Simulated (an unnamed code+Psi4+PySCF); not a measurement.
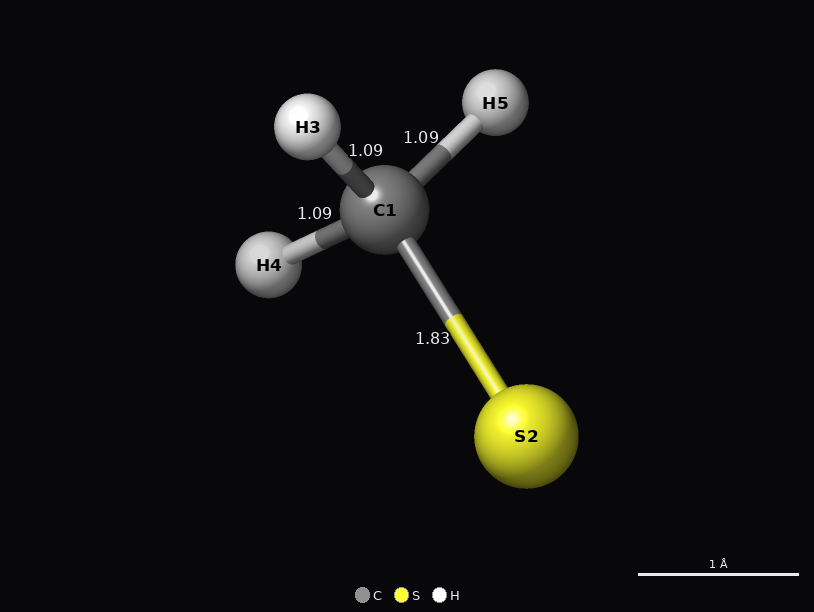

Charge 0, doublet. Geometry: a fixed input geometry, not necessarily a minimum. Basis: cc-pVTZ on H, C; cc-pV(T+d)Z on S. Computed at fixed atoms with the unnamed code, Psi4. R, U and RO name restricted, unrestricted and restricted open-shell orbitals; core potentials come with def2 and Stuttgart sets past Kr, some runs use density fitting (about 1 meV), and each entry rests on the lowest determinant that the runs found.

```xyz
5
charge 0, multiplicity 2
C     0.0233    1.1066    0.0128
S     0.0036   -0.7213   -0.0043
H     1.0672    1.4091   -0.0025
H    -0.4799    1.4787    0.8991
H    -0.4797    1.5011   -0.8661
```

Give total energies (hartree), correlation energies and ⟨S²⟩ of the determinant for RO-MP2 (6 frozen); U-MP2 (6 frozen); UHF.

```
           method  energy (Eh)  correlation (mEh)  ⟨S²⟩
              UHF    -437.1533                  –  0.76
 U-MP2 (6 frozen)    -437.4783             -325.0  0.76
RO-MP2 (6 frozen)    -437.4794             -331.9  0.75
```
